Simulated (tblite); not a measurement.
Frequency calculation, with input and output: SnNH₄F

- system: SnNH₄F, SMILES [NH2][SnH2][F]
- method: GFN2-xTB, R-SCC (tblite 0.8.0)

The geometry was optimised with GFN2-xTB.

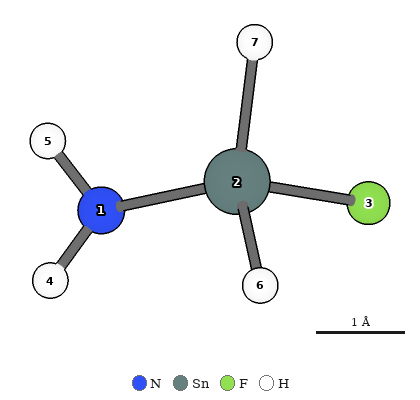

*The structure (ball-and-stick view, seen at a tilt; atoms are numbered from 1 in the order of the input). Sticks mark near contacts.*

Results in brief

```csv
quantity,value
outcome,converged
total energy,−11.778739 hartree
basis functions,21
largest force,0.002 eV/Å
HOMO,−11.11 eV
LUMO,−6.27 eV
zero-point energy,0.036350 hartree
dipole moment,4.92 D
"wavenumbers, lowest and highest",184i and 3445 cm⁻¹
hardware,"1 thread of Intel Xeon @ 2.70GHz, 189 GiB of memory available, shared host"
peak memory,0.067 GiB
```

Input (run.py)
```python
"""GFN2-xTB harmonic vibrations"""
import json
import numpy as np
from tblite.interface import Calculator
from tblite.interface import symbols_to_numbers
from ase.data import atomic_masses

symbols = list(map(str, np.loadtxt("input.xyz", skiprows=2, usecols=0, dtype=str, ndmin=1)))
numbers = np.array(symbols_to_numbers(symbols))
positions = np.loadtxt("input.xyz", skiprows=2, usecols=(1, 2, 3), ndmin=2) / 0.5291772

calc = Calculator("GFN2-xTB", numbers, positions, charge=0, uhf=0)
calc.set("verbosity", 0)
calc.set("accuracy", 0.01)
sp = calc.singlepoint()
h = 0.005  # bohr
n = positions.size
H, D = np.zeros((n, n)), np.zeros((n, 3))
for a in range(n):
    g, d = [], []
    for sign in (1, -1):
        x = positions.ravel().copy()
        x[a] += sign * h
        calc.update(x.reshape(-1, 3))
        y = calc.singlepoint()
        g.append(y.get('gradient').ravel())
        d.append(y.get('dipole'))
    H[a], D[a] = (g[0] - g[1]) / (2 * h), (d[0] - d[1]) / (2 * h)
mass = np.repeat(atomic_masses[numbers], 3)
H = (H + H.T) / 2 / np.sqrt(np.outer(mass, mass))
# project out translations and rotations
com = positions - atomic_masses[numbers] @ positions / atomic_masses[numbers].sum()
T = [np.tile(v, len(numbers)) for v in np.eye(3)] + [np.cross(com, v).ravel() for v in np.eye(3)]
U, sv, _ = np.linalg.svd((np.array(T) * np.sqrt(mass)).T)
Q = U[:, (sv > 1e-3 * sv.max()).sum():]
w, V = np.linalg.eigh(Q.T @ H @ Q)
freq = np.sign(w) * np.sqrt(np.abs(w)) * 5140.487
inten = (((Q @ V).T / np.sqrt(mass)) @ D) ** 2
inten = inten.sum(axis=1) * 974.88
print(f"E = {sp.get('energy'):.8f} Eh, max gradient {np.abs(sp.get('gradient')).max():.2e} Eh/bohr")
print("mode   frequency/cm^-1   IR/(km/mol)")
for i, (v, s) in enumerate(zip(freq, inten), 1):
    print(f"{i:4d} {v:14.2f} {s:14.3f}")
zpe = freq[freq > 0].sum() / 2 / 219474.63
print(f"imaginary modes: {(freq < -10).sum()}, zero-point energy {zpe:.6f} Eh = {zpe * 627.5095:.4f} kcal/mol")
out = {k: np.asarray(sp.get(k)).tolist() for k in ("energy", "gradient", "charges", "dipole", "orbital-energies", "orbital-occupations")}
out.update(symbols=symbols, positions=(positions * 0.529177210903).tolist(), frequencies=freq.tolist(), intensities=inten.tolist(), zpe=zpe)
json.dump(out, open("results.json", "w"))
```

File input.xyz
```
7

N     -0.850187     0.046353    -0.944521
Sn     0.498356    -0.027420     0.521950
F      0.218112    -1.788538     1.232185
H     -1.582412     0.735196    -0.839566
H     -0.481883     0.122668    -1.882736
H      0.166933     0.942258     1.841712
H      2.092382    -0.098616     0.025177
```

Launch command:
```bash
python run.py
```

What the program printed
```
E = -11.77873865 Eh, max gradient 2.32e-05 Eh/bohr
mode   frequency/cm^-1   IR/(km/mol)
   1        -183.51         46.819
   2         155.47          5.651
   3         338.43         46.438
   4         417.49         99.953
   5         445.21         22.285
   6         445.96         48.731
   7         537.97        158.190
   8         575.13        178.377
   9         646.62        224.576
  10         761.18         90.210
  11        1469.09         28.630
  12        1568.49        285.001
  13        1733.69        895.721
  14        3416.13          2.277
  15        3444.75          1.360
imaginary modes: 1, zero-point energy 0.036350 Eh = 22.8097 kcal/mol
```

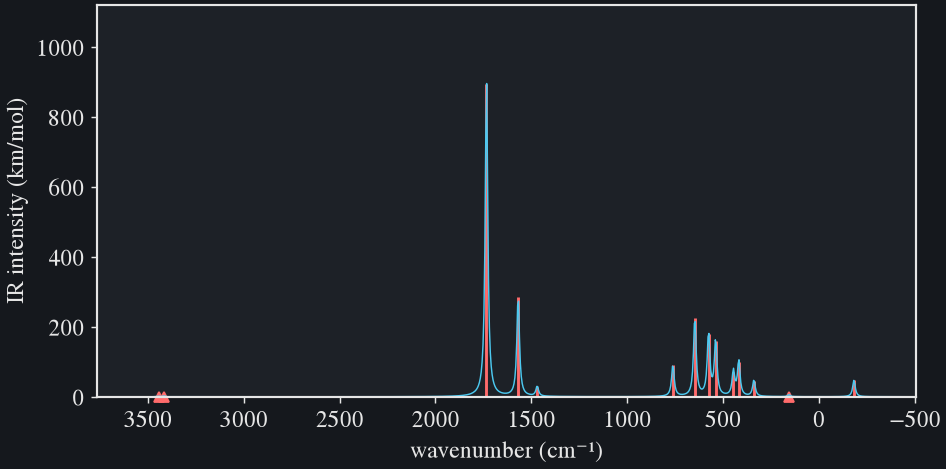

*Harmonic infrared spectrum, unscaled: sticks (degenerate modes added up, dark ones marked on the axis) with a Lorentzian envelope of 16 cm⁻¹ full width, scaled to the tallest stick; imaginary modes are drawn at negative wavenumbers.*

15 modes from 184i to 3445 cm⁻¹, 1 imaginary beyond 8i (184i cm⁻¹): a first-order saddle point, if the geometry is stationary. The strongest line is at 1734 cm⁻¹ (896 km/mol). All modes, in cm⁻¹ (km/mol): 184i (47), 155 (5.7), 338 (46), 417 (100), 445 (22), 446 (49), 538 (158), 575 (178), 647 (225), 761 (90), 1469 (29), 1568 (285), 1734 (896), 3416 (2.3), 3445 (1.4).

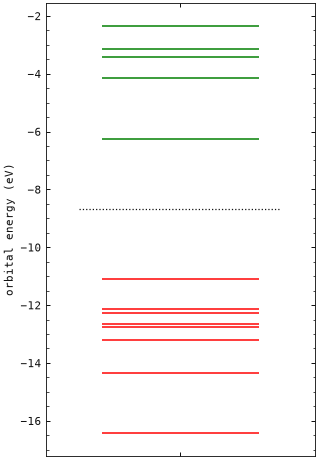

*Orbital energies near the frontier; the dotted line parts filled from empty levels, and levels within 0.02 eV of each other stand side by side.*

Highest filled −11.11 eV, lowest empty −6.27 eV, 4.84 eV apart.

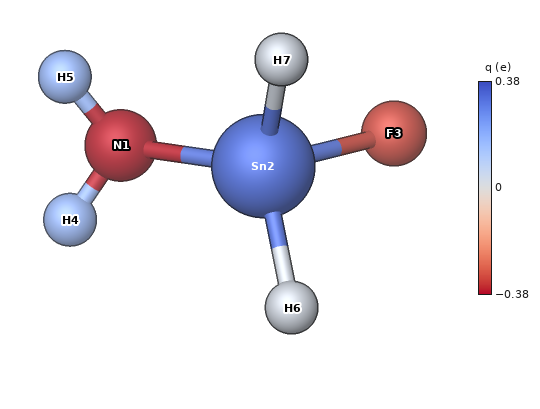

*Mulliken charges, as the colour of each atom (ball-and-stick view, seen at a tilt; atoms are numbered from 1 in the order of the input).*

By element: N −0.36, Sn +0.30, F −0.32 and H +0.02 to +0.17 e.

Cost: the tblite run behind this (7 atoms in its input) took 0.27 s of wall time on one thread of Intel Xeon at 2.7 GHz. The machine was shared, so the time is rough.
